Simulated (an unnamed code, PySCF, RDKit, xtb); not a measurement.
# CH6NNaOSi: a search for the lowest isomer, part 2 of 3

Task: start from the formula CH6NNaOSi, draw up candidate structures, narrow them down in stages, and characterise the one that lies lowest at 298.15 K.

xtb, the unnamed code and PySCF; isolated molecules. The steps go on from the part before.

### 6 Relaxing the best candidates

3 candidates are relaxed at PBE0-D3(BJ)/def2-SVP (chosen among the lowest in one piece). The first, c524a:

Contents of input.yaml:

```yaml
basis:
  gaussian:
    orbitals: def2-SVP
crystal:
  periodic: [false, false, false]
  atoms:
    - symbol: C
      position_ang: [1.446803, 0.875737, 1.665225]
    - symbol: N
      position_ang: [2.204033, 3.402378, 0.482921]
    - symbol: Na
      position_ang: [-0.263247, 3.869511, 0.215450]
    - symbol: O
      position_ang: [0.114437, 2.168793, -0.582037]
    - symbol: Si
      position_ang: [1.508192, 1.811240, 0.011993]
    - symbol: H
      position_ang: [0.890514, 1.428990, 2.420936]
    - symbol: H
      position_ang: [0.947414, -0.074085, 1.520390]
    - symbol: H
      position_ang: [2.436813, 0.673213, 2.059442]
    - symbol: H
      position_ang: [2.472643, 1.154911, -0.886155]
    - symbol: H
      position_ang: [2.716860, 3.793415, -0.296927]
    - symbol: H
      position_ang: [2.872600, 3.319814, 1.237874]
magnetization:
  spin_polarized: false
  initial_magnetization: 0
hamiltonian:
  xc: {name: PBE0}
  dispersion: d3bj
scf:
  lower_state_search: off
relax:
  f_tol: 0.003
```

Run with:

```sh
$ dft run input.yaml --threads 2 --pin off --max-ram 4350MiB --events-out events.jsonl --progress --plain --runs-dir runs
```

Log (excerpt; [...] marks lines left out):

```text
Warning: RAYON_NUM_THREADS=2 ignored (pool sized by the plan → 2); use --threads N
[...]
Functional definition: PBE0
  name "PBE0"
[...]
1104 factors; integrals over basis functions are off by at most 3.3e-4 eV
[...]
mean field -16949.71502665 eV, -622.8905382999 hartree, gradient 7.4e-6 eV, S^2 0.000000; 0 other end points of the search recorded, 0 dependent functions left out
[...]
Atom 7 at     2.600641     0.629422     1.943638 Å, force    -0.000332     0.000135     0.000100 eV/Å
Atom 8 at     2.302120     1.191514    -0.946220 Å, force    -0.000337    -0.000660     0.000155 eV/Å
Atom 9 at     2.959595     3.621432    -0.129544 Å, force    -0.001080     0.000017     0.000273 eV/Å
Atom 10 at     2.452402     3.523881     1.409845 Å, force    -0.000362    -0.000291    -0.000177 eV/Å
Dipole moment:     0.019517     1.359315     0.175358 e Å
Checks for a lower state left out: stability, starts, cluster_reference, orbital_swaps, neighbouring_geometries, increment
```

Wall time 41 s (2 threads of Arm Neoverse V1, shared host).

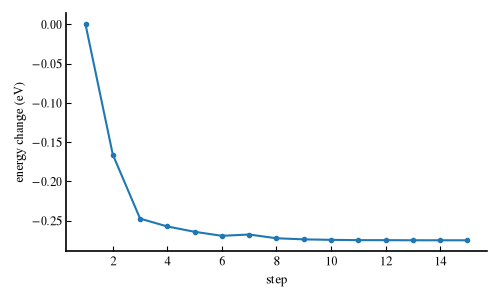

Energy along the run, all evaluated steps.

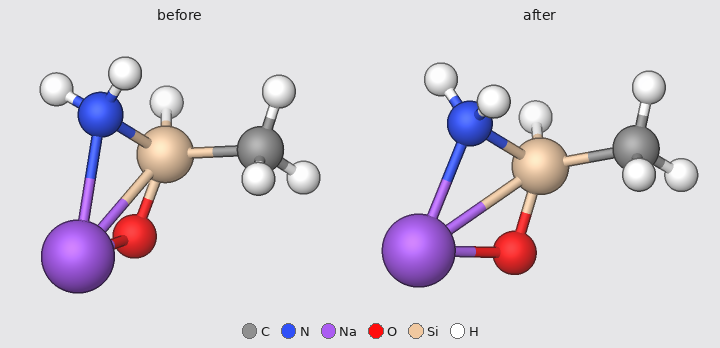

Before and after, at one scale.

After the run. Bond lengths: N2–Na3 2.405 Å, Na3–O4 2.085 Å, C1–Si5 1.883 Å, N2–Si5 1.841 Å, O4–Si5 1.596 Å, C1–H6 1.103 Å, C1–H7 1.102 Å, C1–H8 1.102 Å, Si5–H9 1.510 Å, N2–H10 1.020 Å, N2–H11 1.021 Å. Some angles: N2–Na3–O4 74.6°, Na3–N2–Si5 81.7°, Na3–O4–Si5 98.7°, C1–Si5–N2 105.8°, C1–Si5–O4 116.9°, N2–Si5–O4 105.1°.

### 7 After refinement

```tsv
label	spin	r2SCAN-D4/def2-SVP (kcal/mol)	PBE0-D3(BJ)/def2-SVP, relaxed (kcal/mol)	time	note
c524a	singlet	0.0	0.0	41 s	
c739b	singlet	20.1	18.9	35 s	
c739a	singlet	20.2	18.9	53 s	same minimum as c739b
```

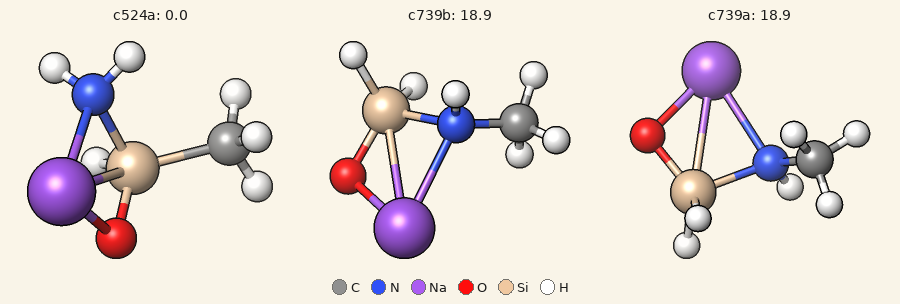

The relaxed structures, with energies at PBE0-D3(BJ)/def2-SVP in kcal/mol.

### 8 Are they minima? Harmonic frequencies

The lowest few in one piece go on as finalists. Harmonic vibrations at PBE0-D3(BJ)/def2-SVP test each finalist and give the zero-point energy and the thermal terms. The first, c524a:

Contents of input.yaml:

```yaml
crystal:
  periodic: [false, false, false]
  atoms:
    - symbol: C
      position_ang: [1.546487, 0.794182, 1.666367]
    - symbol: "N"
      position_ang: [2.136130, 3.435763, 0.443596]
    - symbol: Na
      position_ang: [-0.032619, 4.203889, -0.258272]
    - symbol: O
      position_ang: [-0.104929, 2.126081, -0.409387]
    - symbol: Si
      position_ang: [1.377333, 1.797645, 0.081720]
    - symbol: H
      position_ang: [1.037262, 1.292158, 2.508404]
    - symbol: H
      position_ang: [1.072638, -0.192049, 1.538965]
    - symbol: H
      position_ang: [2.600641, 0.629422, 1.943638]
    - symbol: H
      position_ang: [2.302120, 1.191514, -0.946220]
    - symbol: H
      position_ang: [2.959595, 3.621432, -0.129544]
    - symbol: H
      position_ang: [2.452402, 3.523881, 1.409845]
basis:
  gaussian:
    orbitals: def2-SVP
phonons: {}
hamiltonian:
  xc: {name: PBE0}
  dispersion: d3bj
scf:
  lower_state_search: "off"
```

Run with:

```sh
$ dft run input.yaml --threads 2 --pin off --max-ram 4350MiB --events-out events.jsonl --progress --plain --runs-dir runs
```

Log (excerpt; [...] marks lines left out):

```text
Warning: RAYON_NUM_THREADS=2 ignored (pool sized by the plan → 2); use --threads N
[... 2 set-up lines as earlier in the session ...]
[...]
1105 factors; integrals over basis functions are off by at most 4.5e-4 eV
[...]
mean field -16949.99591140 eV, -622.9008606240 hartree, gradient 3.1e-6 eV, S^2 0.000000; 0 other end points of the search recorded, 0 dependent functions left out
[...]
Atom 10 at     2.452402     3.523881     1.409845 Å, force    -0.000406    -0.000376    -0.000191 eV/Å
Dipole moment:     0.019517     1.359314     0.175359 e Å
Vibrations: 50.74 156.85 200.65 250.51 273.55 349.16 377.37 478.15 625.91 647.44 678.26 731.19 750.78 846.16 897.00 913.82 1059.19 1252.13 1424.25 1432.12 1557.04 2134.75 3044.26 3143.89 3154.84 3533.19 3614.79 cm⁻¹, zero-point energy 2.081570 eV
Checks for a lower state left out: stability, starts, cluster_reference, orbital_swaps, neighbouring_geometries, increment
```

Wall time 2.2 min (2 threads of Arm Neoverse V1, shared host).

### 9 Thermal terms of the finalists

At 298.15 K and 1 atm, ideal gas, rigid rotor and harmonic oscillator:

```tsv
label	SMILES	spin	point group	lowest mode (cm⁻¹)	zero-point (kcal/mol)	G − E (kcal/mol)
c524a	[CH3][SiH]1[NH2][Na][O]1 ‡	singlet	C1	51	48.0	27.7
c739b	[CH3][NH]1[Na][O][SiH2]1 ‡	singlet	C1	50	48.0	27.7
```

Chiral structures get −RT ln 2 for their mirror image.

‡ marks the bonded skeleton alone, with all bonds drawn single: no Lewis structure was assigned that passes a check against the bond lengths.

### 10 Last filter: a higher level

Each finalist gets a single point at CCSD(T)/def2-SVP + MP2/def2-TZVPP - MP2/def2-SVP.

c524a, CCSD(T)/def2-SVP:

Contents of input.yaml:

```yaml
crystal:
  periodic: [false, false, false]
  atoms:
    - {symbol: C, position_ang: [1.546487, 0.794182, 1.666367]}
    - {symbol: N, position_ang: [2.136130, 3.435763, 0.443596]}
    - {symbol: Na, position_ang: [-0.032619, 4.203889, -0.258272]}
    - {symbol: O, position_ang: [-0.104929, 2.126081, -0.409387]}
    - {symbol: Si, position_ang: [1.377333, 1.797645, 0.081720]}
    - {symbol: H, position_ang: [1.037262, 1.292158, 2.508404]}
    - {symbol: H, position_ang: [1.072638, -0.192049, 1.538965]}
    - {symbol: H, position_ang: [2.600641, 0.629422, 1.943638]}
    - {symbol: H, position_ang: [2.302120, 1.191514, -0.946220]}
    - {symbol: H, position_ang: [2.959595, 3.621432, -0.129544]}
    - {symbol: H, position_ang: [2.452402, 3.523881, 1.409845]}
basis:
  gaussian: {orbitals: def2-SVP}
correlation: {method: ccsd_t, frozen_orbitals: {Na: 1, Si: 5, C: 1, "N": 1, O: 1, H: 0}}
```

Run with:

```sh
$ dft run input.yaml --threads 2 --pin off --max-ram 4350MiB --events-out events.jsonl --progress --plain --runs-dir runs
```

Log (excerpt; [...] marks lines left out):

```text
Warning: RAYON_NUM_THREADS=2 ignored (pool sized by the plan → 2); use --threads N
Functional definition: HF
  name "HF"
[...]
1030 factors; integrals over basis functions are off by at most 1.2e-3 eV
[...]
mean field -16906.35590617 eV, -621.2971200122 hartree, gradient 1.9e-6 eV, S^2 0.000000; 0 other end points of the search recorded, 0 dependent functions left out
9 core orbitals not correlated: weight in the atoms' cores, before any rotation towards them, 1.000 or more for the frozen orbitals, at most 0.000 for the correlated occupied ones
reference -16906.35590617 eV, -621.2971200122 hartree; 17, 17 occupied and 79, 79 virtual orbitals, 1030 factors
second order -16.80971215 eV of doubles, -0.00000000 eV of singles
cycle   1  -17.26697110 eV  change   -4.6e-1 eV  update   1.1e-1
[...]
cycle  10  -17.83644705 eV  change   -2.4e-5 eV  update   2.1e-5
perturbative correction -0.47494142 eV, -0.0174537753 hartree
Total energy: -16924.66729464 eV, -621.9700511267 hartree
```

It took 12 s on 2 threads of Arm Neoverse V1, shared host.

### 11 c524a at MP2/def2-TZVPP

input.yaml: that of step 10 with these lines changed.

```diff
@@ -15,3 +15,3 @@
 basis:
-  gaussian: {orbitals: def2-SVP}
-correlation: {method: ccsd_t, frozen_orbitals: {Na: 1, Si: 5, C: 1, "N": 1, O: 1, H: 0}}
+  gaussian: {orbitals: def2-TZVPP}
+correlation: {method: mp2, frozen_orbitals: {Na: 1, Si: 5, C: 1, "N": 1, O: 1, H: 0}}
```

Run with:

```sh
$ dft run input.yaml --threads 2 --pin off --max-ram 4350MiB --events-out events.jsonl --progress --plain --runs-dir runs
```

Log (excerpt; [...] marks lines left out):

```text
Warning: RAYON_NUM_THREADS=2 ignored (pool sized by the plan → 2); use --threads N
[... 2 set-up lines as earlier in the session ...]
[...]
1560 factors; integrals over basis functions are off by at most 1.3e-3 eV
[...]
mean field -16916.55191486 eV, -621.6718164204 hartree, gradient 2.6e-6 eV, S^2 0.000000; 0 other end points of the search recorded, 0 dependent functions left out
9 core orbitals not correlated: weight in the atoms' cores, before any rotation towards them, 1.000 or more for the frozen orbitals, at most 0.000 for the correlated occupied ones
reference -16916.55191486 eV, -621.6718164204 hartree; 17, 17 occupied and 225, 225 virtual orbitals, 1560 factors
second order -25.60043268 eV of doubles, -0.00000000 eV of singles
Total energy: -16942.15234754 eV, -622.6126149686 hartree
```

It took 6.3 s on 2 threads of Arm Neoverse V1, shared host; peak memory 0.64 GiB.

### 12 c739b at CCSD(T)/def2-SVP

Contents of input.yaml:

```yaml
crystal:
  periodic: [false, false, false]
  atoms:
    - {symbol: C, position_ang: [-1.067906, 0.823756, -0.797829]}
    - {symbol: "N", position_ang: [-0.922574, 0.277792, 0.544942]}
    - {symbol: Na, position_ang: [0.956683, -1.237210, 0.933010]}
    - {symbol: O, position_ang: [-0.759515, -2.393315, 1.176412]}
    - {symbol: Si, position_ang: [-1.849048, -1.247921, 0.970470]}
    - {symbol: H, position_ang: [-0.335617, 1.625843, -0.997062]}
    - {symbol: H, position_ang: [-0.890945, 0.032485, -1.545026]}
    - {symbol: H, position_ang: [-2.072534, 1.235167, -1.012099]}
    - {symbol: H, position_ang: [-1.106843, 1.010154, 1.230076]}
    - {symbol: H, position_ang: [-2.644771, -0.839974, 2.185840]}
    - {symbol: H, position_ang: [-2.821022, -1.420017, -0.168382]}
basis:
  gaussian: {orbitals: def2-SVP}
correlation: {method: ccsd_t, frozen_orbitals: {Na: 1, Si: 5, C: 1, "N": 1, O: 1, H: 0}}
```

Run with:

```sh
$ dft run input.yaml --threads 2 --pin off --max-ram 4350MiB --events-out events.jsonl --progress --plain --runs-dir runs
```

Log (excerpt; [...] marks lines left out):

```text
Warning: RAYON_NUM_THREADS=2 ignored (pool sized by the plan → 2); use --threads N
[... 2 set-up lines as earlier in the session ...]
[...]
1029 factors; integrals over basis functions are off by at most 1.1e-3 eV
[...]
mean field -16905.59555709 eV, -621.2691776988 hartree, gradient 2.0e-6 eV, S^2 0.000000; 0 other end points of the search recorded, 0 dependent functions left out
9 core orbitals not correlated: weight in the atoms' cores, before any rotation towards them, 1.000 or more for the frozen orbitals, at most 0.000 for the correlated occupied ones
reference -16905.59555709 eV, -621.2691776988 hartree; 17, 17 occupied and 79, 79 virtual orbitals, 1029 factors
second order -16.76386142 eV of doubles, -0.00000000 eV of singles
cycle   1  -17.23415717 eV  change   -4.7e-1 eV  update   1.1e-1
[...]
cycle  10  -17.84422218 eV  change   -3.4e-5 eV  update   2.0e-5
perturbative correction -0.48043058 eV, -0.0176554981 hartree
Total energy: -16923.92020985 eV, -621.9425962668 hartree
```

Run time: 11 s. Hardware: 2 threads of Arm Neoverse V1, shared host.

### 13 The ranking

Energies in kcal/mol from c524a; G adds the thermal terms to the CCSD(T)/def2-SVP + MP2/def2-TZVPP - MP2/def2-SVP energy. The columns left of the relaxed level are at the tight-binding geometries.

```tsv
label	SMILES	spin	GFN2-xTB	HF/STO-3G	r2SCAN-D4/def2-SVP	PBE0-D3(BJ)/def2-SVP	HF/def2-SVP	MP2/def2-SVP	CCSD(T)/def2-SVP + MP2/def2-TZVPP - MP2/def2-SVP	G	share at equilibrium	T1
c524a	[CH3][SiH]1[NH2][Na][O]1 ‡	singlet	0.0	0.0	0.0	0.0	0.0	0.0	0.0	0.0	100.0 %	0.013
c739b	[CH3][NH]1[Na][O][SiH2]1 ‡	singlet	-3.0	16.4	20.1	18.9	17.5	18.6	21.0	20.9	< 0.1 %	0.013
```

‡ marks the bonded skeleton alone, with all bonds drawn single: no Lewis structure was assigned that passes a check against the bond lengths.

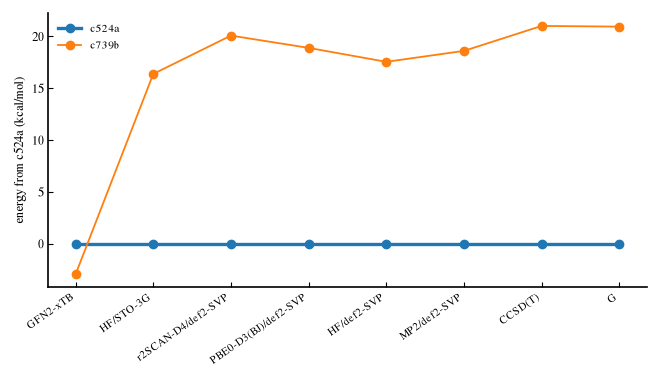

The finalists at each level, measured from c524a.

Lowest found: c524a, `[CH3][SiH]1[NH2][Na][O]1` ‡, a singlet of point group C1. Bond lengths: N2–Na3 2.405 Å, Na3–O4 2.085 Å, C1–Si5 1.883 Å, N2–Si5 1.841 Å, O4–Si5 1.596 Å, C1–H6 1.103 Å, C1–H7 1.102 Å, C1–H8 1.102 Å, Si5–H9 1.510 Å, N2–H10 1.020 Å, N2–H11 1.021 Å. Some angles: N2–Na3–O4 74.6°, Na3–N2–Si5 81.7°, Na3–O4–Si5 98.7°, C1–Si5–N2 105.8°, C1–Si5–O4 116.9°, N2–Si5–O4 105.1°.

```xyz
11

C     1.5465    0.7942    1.6664
N     2.1361    3.4358    0.4436
Na   -0.0326    4.2039   -0.2583
O    -0.1049    2.1261   -0.4094
Si    1.3773    1.7976    0.0817
H     1.0373    1.2922    2.5084
H     1.0726   -0.1920    1.5390
H     2.6006    0.6294    1.9436
H     2.3021    1.1915   -0.9462
H     2.9596    3.6214   -0.1295
H     2.4524    3.5239    1.4098
```

‡ marks the bonded skeleton alone, with all bonds drawn single: no Lewis structure was assigned that passes a check against the bond lengths.

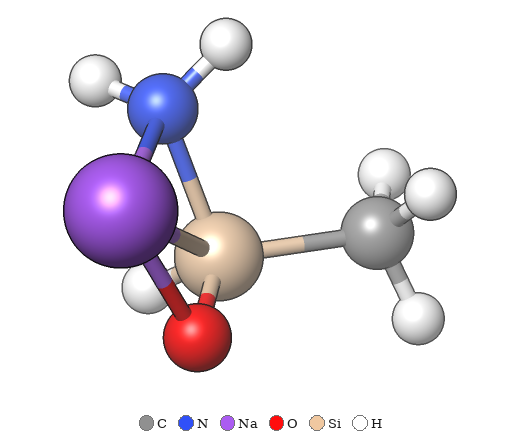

The lowest structure found, seen from a chosen angle (carbon grey, nitrogen blue, sodium purple, oxygen red, silicon light orange, hydrogen white).

[end of part 2 of 3]
